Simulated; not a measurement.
**Ga4SbAs3: properties of a relaxed candidate**

This session takes a relaxed cell of Ga4SbAs3 and sets out to see whether it has a gap, which orbitals make up the states near it and how charge is shared, tighten the relaxation, test it by its phonons and get its elastic tensor.

Computed with an electronic-structure code (DFT PBE, scalar-relativistic, plane waves, PAW, unless a step's input says otherwise).

1 further run of the same task is left out (set aside as unsound or not needed).

## 1. The starting structure

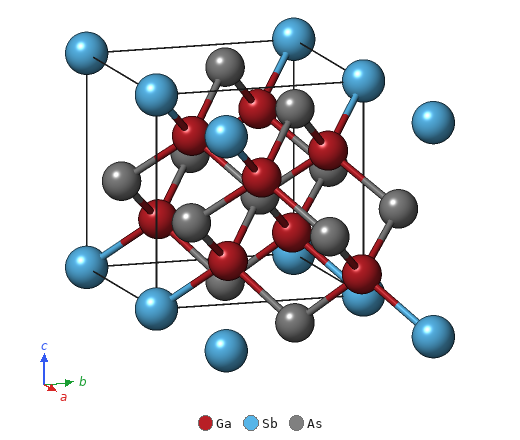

The starting structure, seen slightly off an axis (gallium red, antimony blue, arsenic grey). 2×1×1 cells are drawn. Atoms on the faces are drawn again on the opposite ones.

Structure file:

```xyz
8
Lattice="5.8677 0.0000 0.0000 0.0000 5.8677 0.0000 0.0000 0.0000 5.8677" Properties=species:S:1:pos:R:3 pbc="T T T"
Ga    4.3526    4.3526    1.5151
Ga    4.3526    1.5151    4.3526
Ga    1.5151    4.3526    4.3526
Ga    1.5151    1.5151    1.5151
Sb    0.0000    0.0000    0.0000
As    0.0000    2.9338    2.9338
As    2.9338    0.0000    2.9338
As    2.9338    2.9338    0.0000
```

It is the end of an earlier relaxation with the same method, from a generated guess; it is a trial structure. At a tolerance of 0.05 Å it has space group P-43m (No. 215); it has 25.25 Å³/atom, an uncorrected energy of -0.28 eV/atom over the elements.

## 2. Static run: bands, density of states and charges

input.yaml

```yaml
crystal:
  lattice:
    - [5.8676538726, 0.0, 0.0]
    - [0.0, 5.8676538726, 0.0]
    - [0.0, 0.0, 5.8676538726]
  atoms:
    - { symbol: Ga, position: [0.7417918726, 0.7417918726, 0.2582081274] }
    - { symbol: Ga, position: [0.7417918726, 0.2582081274, 0.7417918726] }
    - { symbol: Ga, position: [0.2582081274, 0.7417918726, 0.7417918726] }
    - { symbol: Ga, position: [0.2582081274, 0.2582081274, 0.2582081274] }
    - { symbol: Sb, position: [0.0, 0.0, 0.0] }
    - { symbol: As, position: [0.0, 0.5, 0.5] }
    - { symbol: As, position: [0.5, 0.0, 0.5] }
    - { symbol: As, position: [0.5, 0.5, 0.0] }
basis:
  ecutwfc: 420
kpoints:
  mp_grid: { grid: [6, 6, 6] }
  band_path:
    path:
      - [[0.0, 0.0, 0.0], [0.0, 0.5, 0.0], [0.5, 0.5, 0.0], [0.0, 0.0, 0.0], [0.5, 0.5, 0.5], [0.0, 0.5, 0.0]]
      - [[0.5, 0.5, 0.5], [0.5, 0.5, 0.0]]
    npoints: 14
hamiltonian:
  xc: pbe
scf:
  occupations: { method: gaussian, width: 0.1 }
  n_extra_bands: 20
output:
  forces: true
  stress: true
  eigenvalues: true
  populations: true
  dos: { projected: true, de: 0.02, nscf_kmesh: { grid: [8, 8, 8] } }
  bader: true
  write_density: true
  write_potential: true
  elf: true
  volumetric_format: npy
```

Command:

```sh
$ dft run input.yaml --threads 1 --pin off --max-ram 2560MiB --backend cpu --events-out ev --progress --plain --runs-dir out
```

The log of the run, shortened:

```text
Warning: RAYON_NUM_THREADS=1 ignored (pool sized by the plan → 1); use --threads N
scf.n_extra_bands = 20 over 56 filled bands (N_el = 112.0): the run solves 76 bands
[...]
Pseudopotentials: kind: paw
Pseudopotential: Ga, paw, valence charge 13, recommended cutoff 420 eV (normal), Ga.paw
Pseudopotential: Sb, paw, valence charge 15, recommended cutoff 420 eV (normal), Sb.paw
Pseudopotential: As, paw, valence charge 15, recommended cutoff 420 eV (normal), As.paw
Functional definition: PBE
[...]
Crystal: 8 atoms, lattice volume = 202.020 Å³
Basis set: ecut = 420 eV, 3911 PW (Γ), exchange–correlation on 80×80×80 points (8 copies of the dense FFT grid, shifted against one another)
Bands: 76, of which v1, the nominal top of the filled ones, is band 56 counted from 1 (55 counted from 0)
Symmetry: 24 space group operations
Space group: P-43m (ITA 215), of the structure as read, at distance tolerance 5.9e-5 Å
k-points: 20 of 216 (time reversal used)
[...]
SCF iter   1: F=—  HF=-36187.229146 eV  |F-HF|=—  |Δ(HF+E_count)|=         —  Δρ=1.92e-3  dr2=1.35e-2  ethr=1.77e-3  ⟨swp⟩=5.7  Hψ=5769  notcnv=0  defer=46
[...]
SCF iter   7: F=-36187.222639 eV  HF=-36187.222639 eV  |F-HF|=6.79e-9  |Δ(HF+E_count)|=   1.71e-6  Δρ=4.21e-6  dr2=2.47e-8  ethr=8.93e-11  ⟨swp⟩=16.2  Hψ=12371  notcnv=0
[...]
NSCF: frozen V_eff on 86 k-points
NSCF: frozen V_eff on 35 k-points
SCF converged after 7 iterations
Free energy (F): -36187.222639 eV
[...]
E sigma→0 (E₀):  -36187.222169 eV
Entropy (-TS):   -0.000939 eV (-0.117 meV/atom)
Fermi energy:    7.499715 eV
[...]
--- Forces (eV/Å), atoms counted from 1 ---
  atom   1  Ga     0.00047877     0.00047877    -0.00047877
  atom   2  Ga     0.00047877    -0.00047877     0.00047877
  atom   3  Ga    -0.00047877     0.00047877     0.00047877
  atom   4  Ga    -0.00047877    -0.00047877    -0.00047877
  atom   5  Sb    -0.00000000     0.00000000     0.00000000
  atom   6  As    -0.00000000     0.00000000    -0.00000000
  atom   7  As    -0.00000000     0.00000000     0.00000000
  atom   8  As    -0.00000000    -0.00000000    -0.00000000
[...]
--- Stress (GPa, compression-positive) ---
       -0.000468       0.000000       0.000000
       -0.000000      -0.000468      -0.000000
        0.000000      -0.000000      -0.000468
  P = ⅓ Tr σ = -0.0005 GPa (-0.005 kbar)
--- Band table (eV; the first three rows and the last of 20) ---
[...]
--- Löwdin populations: 8 sites ---
  site symbol       q [e]
     0     Ga     13.0327
     1     Ga     13.0327
     2     Ga     13.0327
     3     Ga     13.0327
     4     Sb     14.6807
     5     As     15.0089
     6     As     15.0089
     7     As     15.0089
  spilling = 0.001445 (of n_electrons = 112.000000)
--- Bader charges: 8 sites ---
  site symbol  charge [e]  shift [e]
     0     Ga      0.5784     0.0004
     1     Ga      0.5784     0.0004
     2     Ga      0.5784     0.0004
     3     Ga      0.5784     0.0004
     4     Sb     -0.3493     0.0006
     5     As     -0.6547     0.0003
     6     As     -0.6548     0.0003
     7     As     -0.6547     0.0003
  estimated error of the sums over rays = 5.0e-4 e
```

It took 7.6 min on 1 thread of Intel Xeon at 2.50GHz (Skylake/Cascade Lake), shared host; peak memory 0.97 GiB.

Site by site:

```
atom  Löwdin electrons  Bader charge (e)  Bader volume (Å³)
 Ga1             13.03             +0.58               19.0
 Ga2             13.03             +0.58               19.0
 Ga3             13.03             +0.58               19.0
 Ga4             13.03             +0.58               19.0
 Sb5             14.68             -0.35               35.2
 As6             15.01             -0.65               30.2
 As7             15.01             -0.65               30.2
 As8             15.01             -0.65               30.2
```

The Löwdin counts miss 0.16 of the 112 electrons, which the atomic orbitals do not span, so they are no charges.

From bands.tsv, the levels nearest the Fermi level at the path's corners, in eV from the Fermi level:

```tsv
point	band 53	band 54	band 55	band 56	band 57	band 58	band 59	band 60
Γ	-2.51	-0.24	-0.04	-0.04	-0.04	1.39	1.39	1.39
X	-1.85	-1.85	-1.42	-1.42	1.62	1.80	2.64	3.09
M	-1.55	-1.33	-0.99	-0.99	2.09	2.09	2.43	2.64
Γ	-2.51	-0.24	-0.04	-0.04	-0.04	1.39	1.39	1.39
R	-1.28	-0.79	-0.79	-0.79	0.40	0.40	0.40	1.28
X	-1.85	-1.85	-1.42	-1.42	1.62	1.80	2.64	3.09
R	-1.28	-0.79	-0.79	-0.79	0.40	0.40	0.40	1.28
M	-1.55	-1.33	-0.99	-0.99	2.09	2.09	2.43	2.64
```

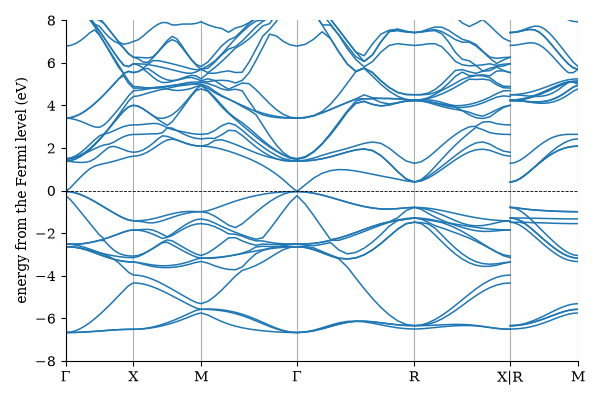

Bands along the path. Deeper bands lie below the window drawn.

States per cell in windows of 1 eV, from dos.tsv and pdos.tsv (zero at the Fermi level):

| from | to | total | Ga 4s | Ga 4p | Sb 5p | As 4p |
| --- | --- | --- | --- | --- | --- | --- |
| -8 | -7 | 0.00 | 0.00 | 0.00 | 0.00 | 0.00 |
| -7 | -6 | 4.10 | 1.97 | 0.26 | 0.38 | 1.28 |
| -6 | -5 | 2.21 | 0.85 | 0.20 | 0.21 | 0.68 |
| -5 | -4 | 0.96 | 0.30 | 0.10 | 0.06 | 0.33 |
| -4 | -3 | 3.64 | 0.21 | 1.23 | 0.37 | 1.68 |
| -3 | -2 | 6.43 | 0.21 | 2.13 | 0.78 | 3.15 |
| -2 | -1 | 4.75 | 0.09 | 1.38 | 0.88 | 2.29 |
| -1 | 0 | 1.91 | 0.02 | 0.47 | 0.53 | 0.86 |
| 0 | 1 | 0.23 | 0.06 | 0.06 | 0.01 | 0.05 |
| 1 | 2 | 3.43 | 0.84 | 0.96 | 0.16 | 0.87 |
| 2 | 3 | 5.09 | 1.03 | 1.52 | 0.47 | 1.10 |
| 3 | 4 | 4.17 | 0.35 | 2.11 | 0.24 | 0.72 |
| 4 | 5 | 6.19 | 0.24 | 3.23 | 0.40 | 1.14 |
| 5 | 6 | 5.08 | 0.15 | 2.27 | 0.33 | 0.88 |

A further 88 or so states lie below the table's range.

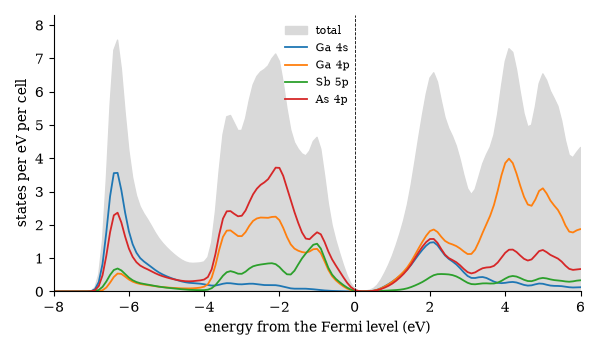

Total and projected density of states, smoothed over about 0.40 eV.

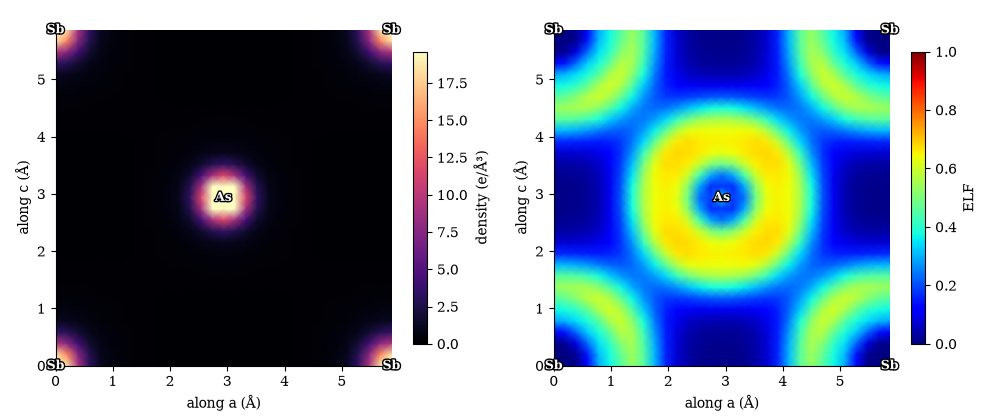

Density (left) and ELF (right) in a lattice plane of the grid's cell (edges 5.87 and 5.87 Å, at 0.000 of the third edge), which holds Sb and As. Only atoms in the plane are labelled; the density scale stops at 19.61 e/Å³. Both are smooth fields of the valence electrons: close to the nuclei they are not physical.

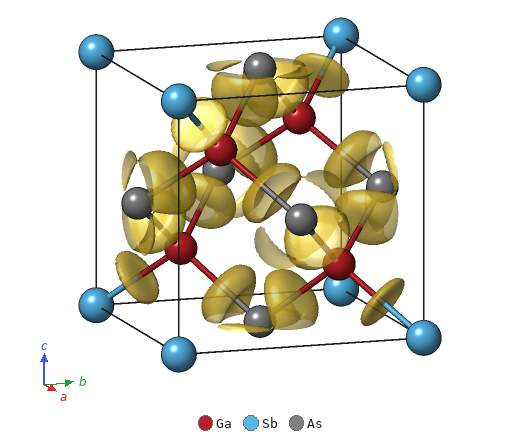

Surface of ELF = 0.65, drawn in one cell.

Outside the cores ELF peaks at 0.78 on the As–Ga line, 1.1 Å from As; 0.71 on the Ga–Sb line, 1.3 Å from Ga.

## 3. A stricter relaxation, on the response runs' mesh and smearing

input.yaml

```yaml
crystal:
  lattice:
    - [5.8676538726, 0.0, 0.0]
    - [0.0, 5.8676538726, 0.0]
    - [0.0, 0.0, 5.8676538726]
  atoms:
    - { symbol: Ga, position: [0.7417918726, 0.7417918726, 0.2582081274] }
    - { symbol: Ga, position: [0.7417918726, 0.2582081274, 0.7417918726] }
    - { symbol: Ga, position: [0.2582081274, 0.7417918726, 0.7417918726] }
    - { symbol: Ga, position: [0.2582081274, 0.2582081274, 0.2582081274] }
    - { symbol: Sb, position: [0.0, 0.0, 0.0] }
    - { symbol: As, position: [0.0, 0.5, 0.5] }
    - { symbol: As, position: [0.5, 0.0, 0.5] }
    - { symbol: As, position: [0.5, 0.5, 0.0] }
basis:
  ecutwfc: 420
kpoints:
  mp_grid: { grid: [6, 6, 6] }
hamiltonian:
  xc: pbe
scf:
  occupations: { method: fermi_dirac, width: 0.15 }
output:
  forces: true
  stress: true
  eigenvalues: true
relax:
  adjacent_minimum: "off"
  f_tol: 0.001
  max_steps: 60
  cell: { stress_tol: 0.01 }
```

Command:

```sh
$ dft run input.yaml --threads 1 --pin off --max-ram 2560MiB --backend cpu --events-out ev --progress --plain --runs-dir out
```

The log of the run, shortened:

```text
Warning: RAYON_NUM_THREADS=1 ignored (pool sized by the plan → 1); use --threads N
band count auto-derived: 70 (N_el = 112.0; filled up to band 56; 68 by the electrons, moments and atoms)
[...]
[... 5 set-up lines as earlier in the session ...]
[...]
Crystal: 8 atoms, lattice volume = 202.020 Å³
Basis set: ecut = 420 eV, 3911 PW (Γ), exchange–correlation on 80×80×80 points (8 copies of the dense FFT grid, shifted against one another)
Bands: 70, of which v1, the nominal top of the filled ones, is band 56 counted from 1 (55 counted from 0)
[... 1 set-up line as earlier in the session ...]
[...]
  cell:  # Å, volume = 202.1173 Å³
    - [5.868599445392727, -7.623472696532808e-34, -1.925929944387236e-34]
    - [-7.623472696532808e-34, 5.868599445392727, -4.750627196155181e-33]
    - [-1.925929944387236e-34, -4.750627196155181e-33, 5.868599445392727]
  atoms:
    - { symbol: Ga, position: [0.7417749240023183, 0.7417749240023183, 0.25822507599768174] }
    - { symbol: Ga, position: [0.7417749240023183, 0.25822507599768174, 0.7417749240023183] }
    - { symbol: Ga, position: [0.25822507599768174, 0.7417749240023183, 0.7417749240023183] }
    - { symbol: Ga, position: [0.25822507599768174, 0.25822507599768174, 0.25822507599768174] }
    - { symbol: Sb, position: [-8.083954179326243e-21, 8.083954179325596e-21, -3.464551791139558e-21] }
    - { symbol: As, position: [-8.083954179325668e-21, 0.49999999999999994, 0.49999999999999994] }
    - { symbol: As, position: [0.49999999999999994, 8.083954179325611e-21, 0.49999999999999994] }
    - { symbol: As, position: [0.49999999999999994, 0.49999999999999994, -3.464551791139548e-21] }
```

It took 3.1 min on 1 thread of Intel Xeon at 2.50GHz (Skylake/Cascade Lake), shared host; peak memory 0.58 GiB.

Relaxation path:

| step | energy from step 1 (eV/cell) | largest force component (eV/Å) | pressure (GPa) | volume (Å³) |
| --- | --- | --- | --- | --- |
| 1 | 0.0000 | 0.0021 | 0.02 | 202.02 |
| 2 | 0.0000 | 0.0031 | -0.01 | 202.11 |
| 3 | 0.0000 | 0.0006 | -0.01 | 202.12 |
| 4 | -0.0001 | 0.0006 | -0.01 | 202.12 |

Step 1 is the start. Step 4 repeats the geometry before it on a plane-wave basis chosen anew for that cell, so its energy need not be comparable with the rows above.

|  | before | after | change |
| --- | --- | --- | --- |
| a (Å) | 5.868 | 5.869 | 0.0 % |
| b (Å) | 5.868 | 5.869 | 0.0 % |
| c (Å) | 5.868 | 5.869 | 0.0 % |
| volume (Å³/atom) | 25.25 | 25.26 | 0.0 % |
| shortest distance (Å) | 2.514 | 2.515 | 0.0 % |
| space group (0.01 Å) | P-43m | P-43m | same |

The run keeps the 24 symmetry operations of the start, so it could not have lowered the symmetry.

## 4. Phonons at the zone centre

input.yaml

```yaml
crystal:
  lattice:
    - [5.8685994454, 0.0, 0.0]
    - [0.0, 5.8685994454, 0.0]
    - [0.0, 0.0, 5.8685994454]
  atoms:
    - { symbol: Ga, position: [0.741774924, 0.741774924, 0.258225076] }
    - { symbol: Ga, position: [0.741774924, 0.258225076, 0.741774924] }
    - { symbol: Ga, position: [0.258225076, 0.741774924, 0.741774924] }
    - { symbol: Ga, position: [0.258225076, 0.258225076, 0.258225076] }
    - { symbol: Sb, position: [0.0, 0.0, 0.0] }
    - { symbol: As, position: [0.0, 0.5, 0.5] }
    - { symbol: As, position: [0.5, 0.0, 0.5] }
    - { symbol: As, position: [0.5, 0.5, 0.0] }
basis:
  ecutwfc: 420
kpoints:
  mp_grid: { grid: [6, 6, 6] }
hamiltonian:
  xc: pbe
scf:
  occupations: { method: fermi_dirac, width: 0.15 }
output:
  eigenvalues: true
phonons:
  method: dfpt
  eigenvectors: true
```

Command:

```sh
$ dft run input.yaml --threads 1 --pin off --max-ram 2560MiB --backend cpu --events-out ev --progress --plain --runs-dir out
```

The log of the run:

```text
Warning: RAYON_NUM_THREADS=1 ignored (pool sized by the plan → 1); use --threads N
band count auto-derived: 70 (N_el = 112.0; filled up to band 56; 68 by the electrons, moments and atoms)
Engine: dft, x86_64-unknown-linux-gnu
[... 5 set-up lines as earlier in the session ...]
  parameter kappa = 0.804
  parameter beta = 0.06672455060314922
  exchange = pbe_x(kappa = kappa, mu = beta*pi^2/3)
  correlation = pbe_c(beta = beta)
Crystal: 8 atoms, lattice volume = 202.117 Å³
Basis set: ecut = 420 eV, 3911 PW (Γ), exchange–correlation on 80×80×80 points (8 copies of the dense FFT grid, shifted against one another)
Bands: 70, of which v1, the nominal top of the filled ones, is band 56 counted from 1 (55 counted from 0)
[... 1 set-up line as earlier in the session ...]
k-points: 112 of 216 (irreducible under 1 space group operation, time reversal used)
Non-local potential: Ga, projectors of the file, l = 0: 2, l = 1: 2, l = 2: 3, l = 3: 1
Non-local potential: Sb, projectors of the file, l = 0: 2, l = 1: 2, l = 2: 2, l = 3: 2
Non-local potential: As, projectors of the file, l = 0: 2, l = 1: 2, l = 2: 3, l = 3: 1
PAW form: soft (Blöchl's): semilocal exchange-correlation on the pseudo side does not see the compensation charge
PAW one-centre angular grid: Ga, 590 points (default); XC on 64 Gauss nodes
PAW one-centre angular grid: Sb, 590 points (default); XC on 64 Gauss nodes
PAW one-centre angular grid: As, 590 points (default); XC on 64 Gauss nodes
Initial density: superposition of atomic densities (neutral atoms: chi_scale 0, normalization atom), corrected by the library's trained network
Initial wavefunctions: pseudopotential atomic-orbital guess
Functional: x = pbe(κ = 0.804, μ = 0.2195149727645171), c = pbe(β = 0.06672455060314922)
SCF iter   1: F=—  HF=-36187.236377 eV  |F-HF|=—  |Δ(HF+E_count)|=         —  Δρ=1.94e-3  dr2=1.39e-2  ethr=1.77e-3  ⟨swp⟩=6.4  Hψ=29236  notcnv=0
preconditioner: auto → Resta (q_TF=auto, 2.473 Å⁻¹)  ε∞=3.3  [insulator: Δε(μ)=0.432 eV  Ē_g=14.622 eV  σ=0.150 eV  W_gap=0.61  n_scr=56 (ndim 8)  ℏωp=22.2 eV  f_vac=0.102  D(μ)=0.20/eV (n_scr^D=0)  ε∞_Penn≈3.3]
SCF iter   2: F=—  HF=-36187.229812 eV  |F-HF|=—  |Δ(HF+E_count)|=   6.56e-3  Δρ=1.08e-3  dr2=3.16e-3  ethr=1.24e-5  ⟨swp⟩=2.0  Hψ=12921  notcnv=0
SCF iter   3: F=—  HF=-36187.229355 eV  |F-HF|=—  |Δ(HF+E_count)|=   4.57e-4  Δρ=4.71e-4  dr2=7.32e-4  ethr=2.83e-6  ⟨swp⟩=2.0  Hψ=11640  notcnv=0
SCF iter   4: F=—  HF=-36187.229322 eV  |F-HF|=—  |Δ(HF+E_count)|=   3.35e-5  Δρ=1.83e-4  dr2=1.13e-4  ethr=6.54e-7  ⟨swp⟩=2.0  Hψ=11704  notcnv=0
SCF iter   5: F=—  HF=-36187.229391 eV  |F-HF|=—  |Δ(HF+E_count)|=   6.87e-5  Δρ=5.92e-5  dr2=1.27e-5  ethr=1.01e-7  ⟨swp⟩=2.7  Hψ=12748  notcnv=0
SCF iter   6: F=—  HF=-36187.229407 eV  |F-HF|=—  |Δ(HF+E_count)|=   1.64e-5  Δρ=1.97e-5  dr2=7.46e-7  ethr=1.14e-8  ⟨swp⟩=2.0  Hψ=12358  notcnv=0
SCF iter   7: F=—  HF=-36187.229407 eV  |F-HF|=—  |Δ(HF+E_count)|=   4.13e-7  Δρ=4.30e-6  dr2=2.94e-8  ethr=6.66e-10  ⟨swp⟩=2.0  Hψ=11802  notcnv=0
SCF iter   8: F=—  HF=-36187.229407 eV  |F-HF|=—  |Δ(HF+E_count)|=   9.31e-8  Δρ=1.30e-6  dr2=2.59e-9  ethr=2.63e-11  ⟨swp⟩=2.0  Hψ=14042  notcnv=0
SCF iter   9: F=—  HF=-36187.229407 eV  |F-HF|=—  |Δ(HF+E_count)|=   1.04e-9  Δρ=3.32e-7  dr2=1.63e-10  ethr=2.31e-12  ⟨swp⟩=2.0  Hψ=14042  notcnv=0
SCF iter  10: F=-36187.229407 eV  HF=-36187.229407 eV  |F-HF|=2.91e-11  |Δ(HF+E_count)|=  8.15e-10  Δρ=6.53e-8  dr2=7.89e-12  ethr=1.00e-12  ⟨swp⟩=8.9  Hψ=41860  notcnv=0
SCF 1 converged in 10 iterations: F = -36187.229407 eV  dr2 = 7.89e-12
DFPT response loops at Γ: preconditioner auto → Kerker (q_TF=auto, 2.473 Å⁻¹) (partly filled bands, converged f_vac=0.091); β = 1.00, the filter's whole step (`scf.mixing.beta` (0.50) is not read by the response loops under this deck's `scf.mixing.preconditioner`; to damp them name `kerker` or `kerker_dos`, under which they read `scf.mixing.beta`, and type it under 1.00, their step now; both keys bind the ground state too); Broyden in place of MSR1
the run's response loops start from zero, take more passes and end by a threshold: the memory limit or budget leaves too little room for the subspace of the ground state's own states beside the solves, or none could be made (phonons.method)
```

Wall time 38 min (1 thread of Intel Xeon at 2.50GHz (Skylake/Cascade Lake), shared host).

Time ran out before the run ended; nothing from it is used below.

(Part 1 of 2 ends here.)
